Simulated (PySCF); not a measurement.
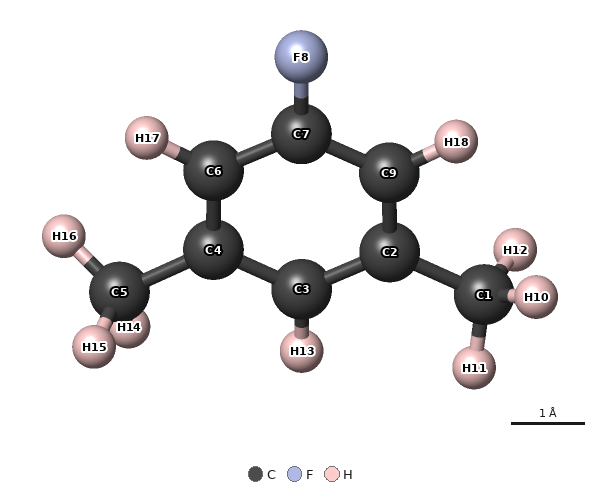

Figure 1. The input geometry (ball-and-stick view, seen at a tilt; atoms are numbered from 1 in the order of the input). Bond lengths as drawn: C–C 1.38 to 1.50 Å, C–F 1.35 Å and C–H 1.08 to 1.09 Å.

Run report: C$_{8}$H$_{9}$F, excited-state calculation

System: C$_{8}$H$_{9}$F (5-fluoro-m-xylene).
Method: TDA LC-wPBE/def2-SVPD, vertical, gas phase, core orbitals frozen in the response (PySCF 2.14.0).

The geometry comes from this level: GFN2-xTB. It belongs to a series of runs on one base structure; here: LC-wPBE/def2-SVPD; 12 states, TDA; grid level 3.

## The program's output
```
coarse grid: 15360 points
cycle   1  E = -409.4383904897  dE =  1.995e+00  |g| = 5.008e-01  |ddm| = 1.026e+01
cycle   2  E = -409.4656600916  dE = -2.727e-02  |g| = 4.494e-01  |ddm| = 1.921e+00
cycle   3  E = -409.4980199919  dE = -3.236e-02  |g| = 6.730e-02  |ddm| = 9.148e-01
cycle   4  E = -409.4989174733  dE = -8.975e-04  |g| = 2.495e-02  |ddm| = 2.994e-01
cycle   5  E = -409.4990700570  dE = -1.526e-04  |g| = 5.906e-03  |ddm| = 9.441e-02
cycle   6  E = -409.4990757125  dE = -5.655e-06  |g| = 1.069e-03  |ddm| = 2.971e-02
final grid: 215480 points
cycle   7  E = -409.5733665997  dE = -3.520e-05  |g| = 9.529e-03  |ddm| = 1.821e-01
cycle   8  E = -409.5733653698  dE =  1.230e-06  |g| = 1.052e-02  |ddm| = 4.154e-02
cycle   9  E = -409.5733824817  dE = -1.711e-05  |g| = 4.769e-04  |ddm| = 1.358e-02
cycle  10  E = -409.5733825420  dE = -6.030e-08  |g| = 1.806e-04  |ddm| = 2.429e-03
cycle  11  E = -409.5733825623  dE = -2.032e-08  |g| = 5.957e-05  |ddm| = 1.240e-03
cycle  12  E = -409.5733825636  dE = -1.300e-09  |g| = 2.040e-05  |ddm| = 2.344e-04
cycle  13  E = -409.5733825640  dE = -4.007e-10  |g| = 7.403e-06  |ddm| = 1.293e-04
```

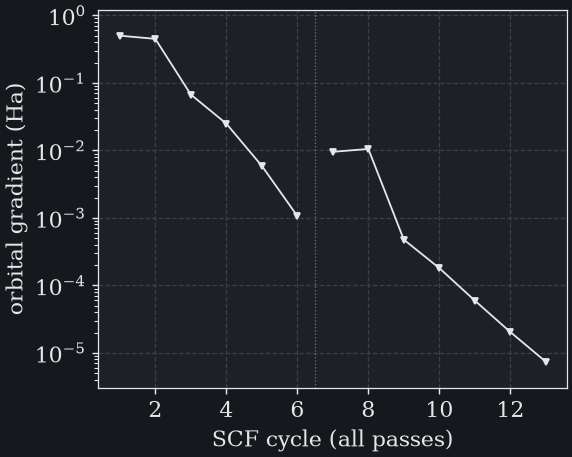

Figure 2. Convergence of the self-consistent field: orbital gradient against the SCF cycle. The dotted line marks the change from a coarse to the final integration grid. The first 6 cycles use a coarse grid, the final grid takes over at cycle 7, and the field converges after 13 cycles in all.

```
converged SCF energy = -409.5733825640

Static polarisability (au): isotropic 90.190, principal 58.548 100.319 111.703

Singlet excitations
state   eV       nm        f      main configurations
  1   5.5541    223.2   0.00571   H->L 0.56, H-1->L+1 0.41
  2   6.4360    192.6   0.00963   H-1->L 0.55, H->L+1 0.41
  3   7.5762    163.6   0.76774   H->L+1 0.50, H-1->L 0.38
  4   7.6152    162.8   0.91477   H-1->L+1 0.42, H->L 0.31, H->L+2 0.12
  5   7.6660    161.7   0.21765   H->L+2 0.61, H-1->L+1 0.10
  6   7.7773    159.4   0.00702   H-1->L+2 0.75, H-1->L+8 0.11
  7   8.3198    149.0   0.00577   H-2->L 0.93
  8   8.3317    148.8   0.02248   H->L+4 0.50, H->L+7 0.14, H-1->L+3 0.09
  9   8.4641    146.5   0.00017   H-2->L+1 0.89
 10   8.4851    146.1   0.00305   H-1->L+3 0.57, H->L+7 0.12, H-1->L+6 0.10
 11   8.6068    144.1   0.00502   H-1->L+5 0.38, H-1->L+7 0.35
 12   8.6661    143.1   0.00002   H->L+3 0.67, H-1->L+4 0.18

Triplet excitations (Tamm-Dancoff, eV): 3.9614 4.7656 4.8483 5.2699 7.5160
```

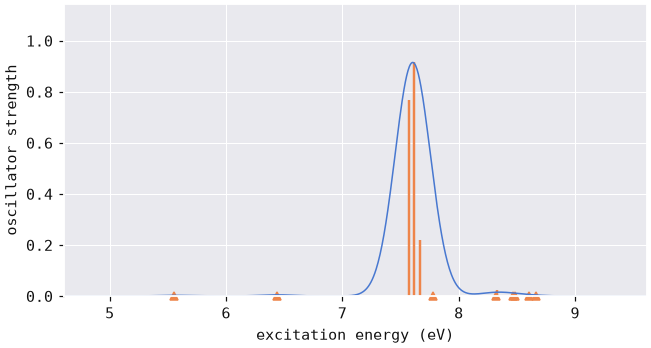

Figure 3. Computed excitations as sticks (degenerate states added up, dark ones marked on the axis), with a Gaussian envelope of 0.35 eV full width at half maximum, scaled to the tallest. Of the 12 states the lowest lies at 5.55 eV (f = 0.006); the strongest line is at 7.62 eV, or 163 nm (f = 0.915).

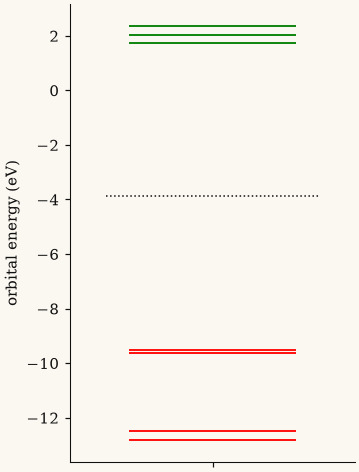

Figure 4. Orbital energies near the frontier; the dotted line parts filled from empty levels, and levels within 0.02 eV of each other stand side by side. Highest filled −9.52 eV, lowest empty 1.75 eV, 11.27 eV apart.

The run was set up as follows.

## Input
```
{"job": {"kind": "uv", "xc": "LC-wPBE", "basis": "def2-SVPD", "nstates": 12, "ntriplets": 5, "tda": true, "grid": 3}, "charge": 0, "multiplicity": 1}
C      2.594061    -0.601280    -0.038056
C      1.219091    -0.007068    -0.018749
C      0.090393    -0.812854     0.037327
C     -1.191528    -0.277591     0.031853
C     -2.392295    -1.169955     0.108694
C     -1.344597     1.101209    -0.024321
C     -0.217144     1.897299    -0.079785
F     -0.369766     3.240335    -0.135346
C      1.059149     1.371628    -0.080561
H      3.276421    -0.013007     0.571251
H      2.583338    -1.623634     0.330120
H      2.979800    -0.610124    -1.057551
H      0.211207    -1.885739     0.085892
H     -2.177870    -2.146562    -0.318169
H     -2.682826    -1.313162     1.149694
H     -3.235355    -0.730307    -0.418286
H     -2.322616     1.556449    -0.025663
H      1.911776     2.030682    -0.130000
```

The first line tells a small driver script what to run in PySCF; the rest is the geometry in Å.

Launch command:
```bash
OMP_NUM_THREADS=1 python <driver script> task.json out
```

## Key numbers

| quantity | value |
| --- | --- |
| outcome | converged |
| total energy | −409.573383 hartree |
| HOMO | −9.52 eV |
| LUMO | 1.75 eV |
| dipole moment | 2.10 D |
| mean polarisability | 90.19 a.u. |
| lowest singlet excitation | 5.55 eV |
| hardware | 1 CPU thread, shared host |
| wall time | 2.1 min |
| peak memory | 1.2 GiB |

Settings chosen away from the usual ones: LC-wPBE/def2-SVPD; 12 states, TDA; grid level 3.

Hardware: one thread of Arm Neoverse N1. The machine was shared with other jobs.
